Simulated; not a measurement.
Single-point calculation, with input and output: Be₂SnN₂

System: Be₂SnN₂ (I4/mmm, 5 atoms in the cell).
Method: DFT, r2SCAN+rVV10, plane waves, PAW, no spin polarisation.

The structure was built on a prototype by a generator; it need not be a known phase. The geometry comes from this level: r2scan-rvv10. Figures and captions count atoms from 1; the log counts them from 0 in places.

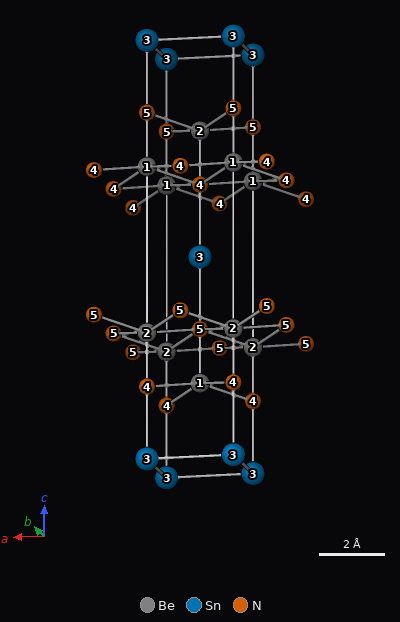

The structure (ball-and-stick view of the cell 2 times as large as that of the calculation, set on its symmetry axes, seen at an oblique angle; bonded neighbours outside the cell are drawn too; atoms are numbered from 1 in the order of the input). An atom can appear more than once, as a periodic image. Near neighbours in the periodic cell (some may lie outside the picture): Be has 5 N at 1.70 to 1.96 Å; Sn has 2 N at 2.28 Å and 4 Sn at 2.73 Å; N has 5 Be at 1.70 to 1.96 Å and 1 Sn at 2.28 Å.

**The input**
```yaml
crystal:
  lattice:
    - [-1.3651420776, 1.3651420776, 6.6035807621]
    - [1.3651420776, -1.3651420776, 6.6035807621]
    - [1.3651420776, 1.3651420776, -6.6035807621]
  atoms:
    - { symbol: Be, position: [0.6984239179, 0.6984239179, 0.0] }
    - { symbol: Be, position: [0.3015760821, 0.3015760821, 0.0] }
    - { symbol: Sn, position: [0.0, 0.0, 0.0] }
    - { symbol: "N", position: [0.1726473102, 0.1726473102, 0.0] }
    - { symbol: "N", position: [0.8273526898, 0.8273526898, 0.0] }
kpoints:
  mp_grid: { grid: [14, 14, 14] }
  band_path:
    path:
      - [0.0, 0.0, 0.0]
      - [0.0, 0.0, 0.5]
      - [0.25, 0.25, 0.25]
      - [0.0, 0.5, 0.0]
      - [0.5, 0.5, -0.5]
      - [0.2606840701, 0.7393159299, -0.2606840701]
      - [-0.2606840701, 0.2606840701, 0.2606840701]
      - [-0.0213681401, 0.0213681401, 0.5]
      - [0.5, 0.5, -0.0213681401]
    npoints: 1
hamiltonian:
  xc: r2scan
  dispersion: rvv10
scf:
  occupations: { method: fermi_dirac, width: 0.03 }
  n_extra_bands: 5
output:
  forces: true
  stress: true
  eigenvalues: true
  write_density: true
  write_potential: true
  elf: true
  volumetric_format: npy
```

Machine: 2 threads of Arm Neoverse V2, 24 GiB of memory available, shared host.

Run as:
```bash
dft run input.yaml --threads 2 --pin off --max-ram 2211MiB --backend cpu --events-out ev --progress --plain --runs-dir out
```

**What the program printed**
```
basis.fft_grid_basis auto: the FFT boxes are laid along the combinations [[1, -1, 0], [0, 1, 0], [1, 0, 1]] of the cell's own vectors, 3.861, 6.880 and 2.730 Å long. The dense box has 32×60×24 points. Along the cell's own vectors, as sized, it would have 60×60×60, 4.69 times as many. Of the 16 symmetry operations that the crystal satisfies within crystal.symmetry.tolerance (time reversal apart; of a slab, those that keep its plane) the dense box along the cell's own vectors carries 16, and the one as laid loses 14 of those. basis.fft_grid_basis: typed keeps the cell's own vectors: state it where this run's energies or levels are differenced outside the engine with another run's, or held beside a run that keeps those vectors. Those combinations have planes normal to reciprocal vector 3, as the cell's own vectors have. Each planar average written beside output.write_density, output.write_potential has a row for each plane of the box: 24. The volumetric files lie along those combinations, not along the cell's own vectors: a cube or XSF file states them, and fields.json those of NumPy files.
scf.n_extra_bands = 5 over 14 filled bands (N_el = 28.0): the run solves 19 bands
Engine: dft, aarch64-unknown-linux-gnu
Pseudopotentials: kind: paw
Pseudopotential: Be, paw, valence charge 2, recommended cutoff 500 eV (meta_gga), Be.paw
Pseudopotential: Sn, paw, valence charge 14, recommended cutoff 500 eV (meta_gga), Sn.paw
Pseudopotential: N, paw, valence charge 5, recommended cutoff 500 eV (meta_gga), N.paw
Functional definition: r2SCAN+rVV10
  parameter k0 = 0.174
  parameter k1 = 0.065
  parameter a1 = 4.9479
  exchange = r2scan_x(k0 = k0, k1 = k1, a1 = a1)
  correlation = r2scan_c + rvv10(11.95, 0.0093)
Crystal: 5 atoms, lattice volume = 49.226 Å³
Basis set: ecut = 500 eV, 1229 PW (Γ), FFT grids on a1−a2, a2, a1+a3, exchange–correlation on 128×240×96 points (64 copies of the dense FFT grid, shifted against one another)
Bands: 19, of which v1, the nominal top of the filled ones, is band 14 counted from 1 (13 counted from 0)
Symmetry: 16 space group operations
Space group: I4/mmm (ITA 139), of the structure as read, at distance tolerance 3.7e-5 Å
k-points: 244 of 2744
Non-local potential: Be, projectors of the file, l = 0: 2, l = 1: 2, l = 2: 1
Non-local potential: Sn, projectors of the file, l = 0: 2, l = 1: 2, l = 2: 2, l = 3: 2
Non-local potential: N, projectors of the file, l = 0: 2, l = 1: 2, l = 2: 1
PAW form: soft (Blöchl's): semilocal exchange-correlation on the pseudo side does not see the compensation charge
rVV10 density: all electrons in the spheres
PAW frozen core: Be, regenerated for the run's functional (the file was generated under x = pbe(κ = 0.804, μ = 0.2195149727645171), c = pbe(β = 0.06672455060314922))
PAW frozen core: Sn, regenerated for the run's functional (the file was generated under x = pbe(κ = 0.804, μ = 0.2195149727645171), c = pbe(β = 0.06672455060314922))
PAW frozen core: N, regenerated for the run's functional (the file was generated under x = pbe(κ = 0.804, μ = 0.2195149727645171), c = pbe(β = 0.06672455060314922))
PAW one-centre angular grid: Be, 302 points (default); XC on 255 of its mesh's 2635 points in the sphere
PAW one-centre angular grid: Sn, 590 points (default); XC on 249 of its mesh's 2787 points in the sphere
PAW one-centre angular grid: N, 302 points (default); XC on 160 Gauss nodes
Initial density: superposition of atomic densities (neutral atoms: chi_scale 0, normalization atom), corrected by the library's trained network
Initial wavefunctions: pseudopotential atomic-orbital guess
Functional: x = r2scan, c = r2scan + rvv10(b = 11.95, C = 0.0093); τ floored in thin density (d = 2e-4 eV/Å³)
SCF iter   1: F=—  HF=-6992.437580 eV  |F-HF|=—  |Δ(HF+E_count)|=         —  Δρ=1.03e-2  dr2=2.40e-2  dr2_τ=1.90e-1  ethr=1.77e-3  ⟨swp⟩=6.2  Hψ=25377  notcnv=0
preconditioner: auto → Kerker (q_TF=auto, 2.483 Å⁻¹)  [metal: Δε(μ)=0.005 eV  Ē_g=18.208 eV  σ=0.030 eV  W_gap=0.04  n_scr=12 (ndim 8)  ℏωp=28.0 eV  f_vac=0.000  D(μ)=2.34/eV (n_scr^D=22)]
SCF iter   2: F=—  HF=-6992.704860 eV  |F-HF|=—  |Δ(HF+E_count)|=   2.67e-1  Δρ=6.89e-3  dr2=2.39e-2  dr2_τ=1.24e-3  ethr=8.58e-5  ⟨swp⟩=2.8  Hψ=10262  notcnv=0  defer=126
SCF iter   3: F=—  HF=-6992.703900 eV  |F-HF|=—  |Δ(HF+E_count)|=   9.60e-4  Δρ=3.63e-3  dr2=3.80e-3  dr2_τ=3.91e-4  ethr=8.52e-5  ⟨swp⟩=2.5  Hψ=7048  notcnv=0  defer=126
SCF iter   4: F=—  HF=-6992.704393 eV  |F-HF|=—  |Δ(HF+E_count)|=   4.94e-4  Δρ=1.44e-3  dr2=2.12e-3  dr2_τ=7.97e-5  ethr=1.36e-5  ⟨swp⟩=2.1  Hψ=7195  notcnv=0  defer=126
SCF iter   5: F=—  HF=-6992.704201 eV  |F-HF|=—  |Δ(HF+E_count)|=   1.92e-4  Δρ=5.94e-4  dr2=3.42e-4  dr2_τ=1.38e-5  ethr=7.58e-6  ⟨swp⟩=1.0  Hψ=4510  notcnv=0  defer=126
SCF iter   6: F=—  HF=-6992.704177 eV  |F-HF|=—  |Δ(HF+E_count)|=   2.46e-5  Δρ=1.12e-4  dr2=9.52e-6  dr2_τ=1.73e-7  ethr=1.22e-6  ⟨swp⟩=1.5  Hψ=5415  notcnv=0  defer=126
SCF iter   7: F=—  HF=-6992.704180 eV  |F-HF|=—  |Δ(HF+E_count)|=   3.37e-6  Δρ=1.62e-5  dr2=2.49e-7  dr2_τ=6.14e-9  ethr=3.40e-8  ⟨swp⟩=2.4  Hψ=6733  notcnv=0  defer=126
SCF iter   8: F=—  HF=-6992.704180 eV  |F-HF|=—  |Δ(HF+E_count)|=   7.91e-8  Δρ=1.07e-5  dr2=1.44e-7  dr2_τ=4.21e-9  ethr=3.57e-10  ⟨swp⟩=11.0  Hψ=31232  notcnv=0
SCF iter   9: F=-6992.704180 eV  HF=-6992.704180 eV  |F-HF|=8.43e-9  |Δ(HF+E_count)|=   1.06e-8  Δρ=3.28e-6  dr2=1.08e-8  dr2_τ=4.16e-10  ethr=3.57e-10  ⟨swp⟩=7.7  Hψ=25062  notcnv=0
SCF 1 converged in 9 iterations: F = -6992.704180 eV  dr2 = 1.08e-8
  greatest PAW one-centre occupation: 0.993 electrons in one spin orbital (limit 2), on the Sn atom at site 2 (counted from 0), in its partial waves of l = 2
NSCF: frozen V_eff on 9 k-points
SCF converged after 9 iterations
Free energy (F): -6992.704180 eV
Harris-Foulkes:  -6992.704180 eV  (|F-HF|=8.43e-9)
Internal energy: -6992.697266 eV  (E = F + TS)
E sigma→0 (E₀):  -6992.700723 eV
Entropy (-TS):   -0.006914 eV (-1.383 meV/atom)
Fermi energy:    10.773882 eV
--- Per-component energies (eV) ---
  E_band       = -32.353950
  E_kinetic    = 491.231230
  E_local      = -1205.561995  (includes V_loc(G=0)·N_el)
  E_nonlocal   = 65.921337
  E_hartree    = 662.607256
  E_xc         = -529.994617
  E_vxc        = -319.374202  (∫ρ·V_xc dr)
  E_paw        = -4540.311508  (= ΣΔE_a)
  E_vpaw       = -408.381981  (= ΣTr[D̂ρ^β])
  E_aug_tail   = 0.000027  (compensation charges beyond the density's cutoff)
  E_vtau       = 18.596837  (kinetic-family band-sum trace: ∫τ·v_τ [+ j·A + Jᵃ·Aᵃ] dr)
  E_ewald      = -1937.241133
  E_core_change = 0.652137  (= ΣΔE_core)
  E_smearing   = -0.006914  (= −TS)
  E_closure    = 0.000000  (closes the sum)
  Σ components = -6992.704180   (vs F -6992.704180, Δ=0.00e0)
--- Forces (eV/Å), atoms counted from 1 ---
  atom   1  Be     0.00000000     0.00000000    -0.01124248
  atom   2  Be    -0.00000000    -0.00000000     0.01124248
  atom   3  Sn    -0.00000000     0.00000000     0.00000000
  atom   4  N      0.00000000     0.00000000     0.04772631
  atom   5  N      0.00000000     0.00000000    -0.04772631
  max |Σ_I F_I| component: 2.17e-19 eV/Å
--- Stress (GPa, compression-positive) ---
       -0.279255       0.000000       0.000000
        0.000000      -0.279255       0.000000
        0.000000       0.000000       1.004677
  P = ⅓ Tr σ = 0.1487 GPa (1.487 kbar)
--- Band table (eV; the first three rows and the last of 244) ---
  k-point 0: bands = ["-11.9750", "-11.5267", "-10.9866", "-10.9866", "-10.8981", "-6.5426", "-4.4512", "-0.7657", "6.8689", "6.9796", "8.9422", "8.9422", "10.7942", "10.7942", "14.8700", "17.8372", "19.0496", "20.7314", "20.7314"]
  k-point 1: bands = ["-11.9159", "-11.4947", "-11.0057", "-11.0019", "-10.9280", "-6.4116", "-4.3698", "-0.5614", "6.7670", "7.0752", "8.5785", "9.0477", "10.4398", "10.5222", "14.8605", "18.1383", "19.1143", "19.3211", "19.9331"]
  k-point 2: bands = ["-11.7461", "-11.4080", "-11.0570", "-11.0447", "-11.0155", "-6.0254", "-4.1387", "0.0584", "6.5630", "7.2949", "7.6878", "9.2188", "9.6552", "9.8160", "14.9195", "16.8434", "17.5242", "20.0608", "20.1222"]
  k-point 243: bands = ["-11.9750", "-11.5221", "-10.9865", "-10.9865", "-10.8981", "-6.4449", "-4.8451", "0.3804", "3.6439", "8.8902", "8.8902", "10.3730", "10.8880", "10.8880", "13.6722", "18.1579", "19.2234", "20.4914", "20.4914"]
```

**File bands.tsv**
```
# k_distance	band_0	band_1	band_2	band_3	band_4	band_5	band_6	band_7	band_8	band_9	band_10	band_11	band_12	band_13	band_14	band_15	band_16	band_17	band_18
# fermi_ev = 10.773882
# lock_threshold_ev = 1e-6
# [0, 0, 0] at k_distance = 0.000000
# [0, 0, 0.5] at k_distance = 1.627260
# [0.25, 0.25, 0.25] at k_distance = 1.865131
# [0, 0.5, 0] at k_distance = 3.015777
# [0.5, 0.5, -0.5] at k_distance = 4.190754
# [0.2606840701, 0.7393159299, -0.2606840701] at k_distance = 5.292227
# [-0.2606840701, 0.2606840701, 0.2606840701] at k_distance = 5.778027
# [-0.0213681401, 0.0213681401, 0.5] at k_distance = 6.879499
# [0.5, 0.5, -0.0213681401] at k_distance = 7.365299
# levels_relative_to = fermi_ev
# free_energy_ev = -6992.704180
# largest_residual_norms_ev = 8.164e-4 7.784e-4 9.350e-4 6.510e-4 5.577e-4 7.494e-4 1.665e-3 1.622e-3 1.408e-3 1.809e-3 1.862e-3 2.269e-3 1.602e-3 1.947e-3 1.549e-3 1.506e-3 8.623e-4 1.418e-3 1.933e-3
0.000000	-22.748880	-22.300580	-21.760451	-21.760451	-21.672012	-17.316479	-15.225092	-11.539627	-3.904950	-3.794292	-1.831649	-1.831649	0.020360	0.020360	4.096128	7.063363	8.275734	9.957523	9.957523
1.627260	-22.405681	-22.068294	-22.068152	-21.739655	-21.369218	-13.429946	-13.343010	-6.684340	-6.537205	-4.196147	-3.664388	-3.573635	-3.047030	-0.990023	-0.337485	2.921764	3.543748	4.659520	8.517900
1.865131	-22.405681	-22.068223	-22.068223	-21.739655	-21.369217	-13.429942	-13.343047	-6.614982	-6.614982	-3.945032	-3.945032	-3.573637	-3.047059	-0.649479	-0.649479	2.949612	3.478445	4.720463	8.395910
3.015777	-22.441755	-22.125159	-21.963106	-21.729189	-21.682110	-15.025713	-14.997395	-7.227733	-6.992302	-5.367025	-4.769301	-2.704915	-0.537821	0.306494	0.359109	6.013007	6.519137	9.426412	9.859535
4.190754	-22.748880	-22.295949	-21.760425	-21.760425	-21.672011	-17.218793	-15.619027	-10.393477	-7.129969	-1.883662	-1.883662	-0.400928	0.114118	0.114118	2.898340	7.383988	8.449490	9.717559	9.717559
5.292227	-22.442337	-22.123598	-21.961826	-21.729330	-21.685495	-15.129557	-14.908437	-7.603003	-6.230680	-5.954482	-3.847559	-3.743339	-0.102964	0.215179	0.438519	5.668456	7.238297	8.501762	10.188270
5.778027	-22.442337	-22.123598	-21.961826	-21.729330	-21.685495	-15.129557	-14.908437	-7.603003	-6.230680	-5.954482	-3.847559	-3.743339	-0.102964	0.215179	0.438519	5.668456	7.238297	8.501762	10.188270
6.879499	-22.401898	-22.067241	-22.066773	-21.741774	-21.376524	-13.461054	-13.353150	-6.669128	-6.500269	-4.302001	-3.651592	-3.503958	-3.062858	-0.961597	-0.431490	2.975942	3.677424	4.642265	8.555127
7.365299	-22.401898	-22.067241	-22.066773	-21.741774	-21.376524	-13.461054	-13.353150	-6.669129	-6.500269	-4.302001	-3.651592	-3.503958	-3.062858	-0.961597	-0.431490	2.975942	3.677424	4.642265	8.555127
```

**File rho_z.tsv**
```
# z_ang	rho[e/angstrom^3]
# format = dft-planar-average/11
# lattice	-1.365142078	1.365142078	6.603580762
# lattice	1.365142078	-1.365142078	6.603580762
# lattice	1.365142078	1.365142078	-6.603580762
# sites	5
# site	4	0.000000000	0.000000000	9.224197496
# site	4	0.000000000	0.000000000	3.982964028
# site	50	0.000000000	0.000000000	0.000000000
# site	7	0.000000000	0.000000000	2.280180913
# site	7	0.000000000	0.000000000	10.926980612
0.000000	9.774932e-1
0.286667	9.586689e-1
0.573334	9.045983e-1
0.860001	8.222470e-1
1.146668	7.222137e-1
1.433335	6.168462e-1
1.720002	5.176275e-1
2.006669	4.327100e-1
2.293336	3.657883e-1
2.580003	3.168668e-1
2.866670	2.841220e-1
3.153337	2.654867e-1
3.440004	2.594584e-1
3.726671	2.654867e-1
4.013338	2.841220e-1
4.300005	3.168668e-1
4.586672	3.657883e-1
4.873339	4.327100e-1
5.160006	5.176275e-1
5.446673	6.168462e-1
5.733340	7.222137e-1
6.020007	8.222470e-1
6.306674	9.045983e-1
6.593341	9.586689e-1
```

**File v_z.tsv**
```
# z_ang	v_es[eV]	v_tot[eV]
# format = dft-planar-average/11
# xc	r2scan
# density_cutoff_ev	2500
# datasets	Be=:simpson_from_first_knot:soft:shift=0	Sn=:simpson_from_first_knot:soft:shift=0	N=:simpson_from_first_knot:soft:shift=0
# lattice	-1.365142078	1.365142078	6.603580762
# lattice	1.365142078	-1.365142078	6.603580762
# lattice	1.365142078	1.365142078	-6.603580762
# sites	5
# site	4	0.000000000	0.000000000	9.224197496
# site	4	0.000000000	0.000000000	3.982964028
# site	50	0.000000000	0.000000000	0.000000000
# site	7	0.000000000	0.000000000	2.280180913
# site	7	0.000000000	0.000000000	10.926980612
0.000000	8.357368e-1	-1.341247e1
0.286667	1.003424e0	-1.318288e1
0.573334	1.494148e0	-1.251171e1
0.860001	2.272244e0	-1.143983e1
1.146668	3.281543e0	-1.002483e1
1.433335	4.452476e0	-8.355498e0
1.720002	5.703896e0	-6.559890e0
2.006669	6.937900e0	-4.792787e0
2.293336	8.037019e0	-3.223346e0
2.580003	8.896280e0	-1.997848e0
2.866670	9.474836e0	-1.176258e0
3.153337	9.808904e0	-7.123991e-1
3.440004	9.925410e0	-5.563686e-1
3.726671	9.808904e0	-7.123991e-1
4.013338	9.474836e0	-1.176258e0
4.300005	8.896280e0	-1.997848e0
4.586672	8.037019e0	-3.223346e0
4.873339	6.937900e0	-4.792787e0
5.160006	5.703896e0	-6.559890e0
5.446673	4.452476e0	-8.355498e0
5.733340	3.281543e0	-1.002483e1
6.020007	2.272244e0	-1.143983e1
6.306674	1.494148e0	-1.251171e1
6.593341	1.003424e0	-1.318288e1
```

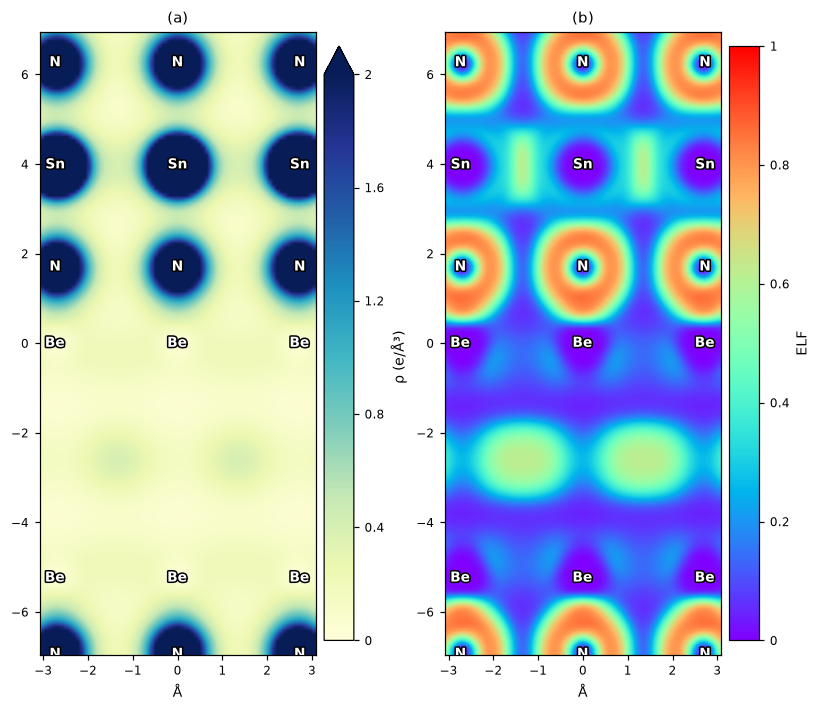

(a) valence charge density (pseudo); (b) electron localisation function on the (100) plane of the conventional cell. The section cuts through Be, Sn and N sites. Be–N (1.70 Å): ρ is about 0.85 e/Å³ halfway; the ELF is about 0.85 at the midpoint. Sn–N (2.28 Å): ρ is about 0.47 e/Å³ halfway; the ELF is about 0.25 at the midpoint. Sn–Sn (2.73 Å): the density is about 0.4 e/Å³ at the midpoint; the ELF peaks at about 0.60 between the atoms. Away from the nuclei the density in this plane falls to 0.06 e/Å³ at its lowest. The fields are those of the smooth PAW valence density.

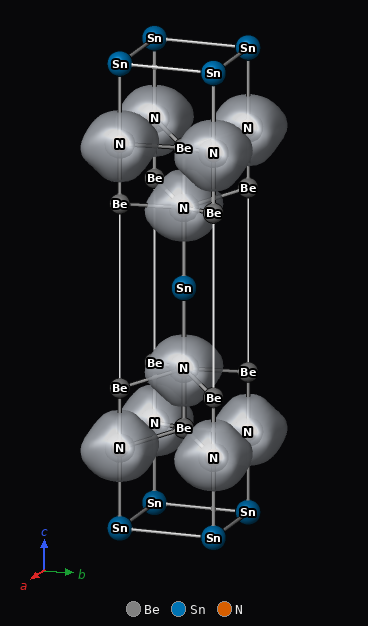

Isosurface of the ELF at 0.65 (grey), seen slightly off an axis. Core shells and regions of very low density are left out. Sticks mark near contacts. The outline is the cell set on symmetry axes. Profiles from the grid: Be–N (1.70 Å): the ELF is about 0.85 at the midpoint. Sn–N (2.28 Å): the ELF is about 0.25 at the midpoint.

**Results in brief**

```json
{"quantity": "outcome", "value": "converged"}
{"quantity": "space group (tolerance 0.01 Å)", "value": "I4/mmm (139)"}
{"quantity": "electrons treated", "value": "28"}
{"quantity": "free energy", "value": "−6992.7042 eV"}
{"quantity": "Fermi energy", "value": "10.774 eV"}
{"quantity": "band gap", "value": "none (metallic)"}
{"quantity": "pressure", "value": "0.15 GPa"}
{"quantity": "largest force (length of the vector)", "value": "0.048 eV/Å"}
{"quantity": "wall time", "value": "30 s (CPU time 59 s)"}
{"quantity": "peak memory", "value": "0.74 GiB"}
```
